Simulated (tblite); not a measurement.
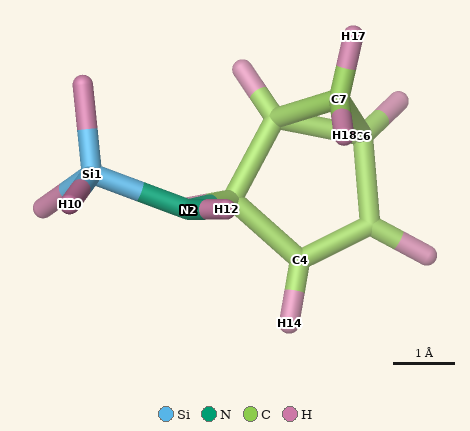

Figure 1. The structure as given in the input (stick view, seen at a tilt; atoms are numbered from 1 in the order of the input). Bond lengths as drawn: C–C 1.33 to 1.53 Å, C–H 1.08 to 1.10 Å, C–N 1.44 Å, H–N 1.01 Å, H–Si 1.46 to 1.47 Å and N–Si 1.72 Å.

# C6H11NSi: relaxed scan

- system: C6H11NSi
- method: GFN2-xTB relaxed scan under a harmonic restraint, gas phase (tblite 0.8.0)

**Input**
```
{"job": {"xc": "GFN2-xTB", "basis": "xTB", "coordinate": [["t", [11, 0, 2, 1], 0.3333333333333333], ["t", [0, 2, 11, 1], 0.3333333333333333], ["t", [2, 11, 0, 1], 0.3333333333333333]], "kind": "drive"}, "charge": 0, "multiplicity": 1}
Si     2.850475     0.008412     0.072809
N      1.222592     0.364709     0.489424
C      0.206371     0.675714    -0.488000
C     -0.964520     1.417816     0.114670
C     -2.129027     0.854755    -0.175607
C     -1.948979    -0.385492    -0.966979
C     -1.196734    -1.470016    -0.240285
C     -0.460995    -0.531782    -1.147167
H      3.056172    -1.218705    -0.714633
H      3.526459    -0.111921     1.362122
H      3.315226     1.148146    -0.718997
H      0.827999    -0.116331     1.284561
H      0.689637     1.295470    -1.253524
H     -0.805272     2.295700     0.715483
H     -3.101327     1.209789     0.120190
H     -2.674504    -0.649329    -1.721456
H     -1.330459    -2.488451    -0.573762
H     -1.072368    -1.371987     0.828287
H     -0.020549    -0.917244    -2.053956
```

The first line tells a small driver script what to run in tblite; the rest is the geometry in Å.

Run on 1 CPU thread, shared host.

Command:
```bash
OMP_NUM_THREADS=1 python <driver script> task.json out
```

**The program's output**
```
point  coordinate     E/eV
  0     14.400     -628.26140
  1      9.800     -628.25049
  2      5.100     -628.23760
  3      0.500     -628.22252
  4     -4.300     -628.20914
  5     -9.000     -628.19578
  6    -13.800     -628.18414
  7    -18.400     -628.17021
```

**Results in brief**

- outcome: converged
- wall time: 1 s
- peak memory: 0.19 GiB

Hardware: one thread of Intel Xeon 6975P-C. The machine was shared with other jobs.
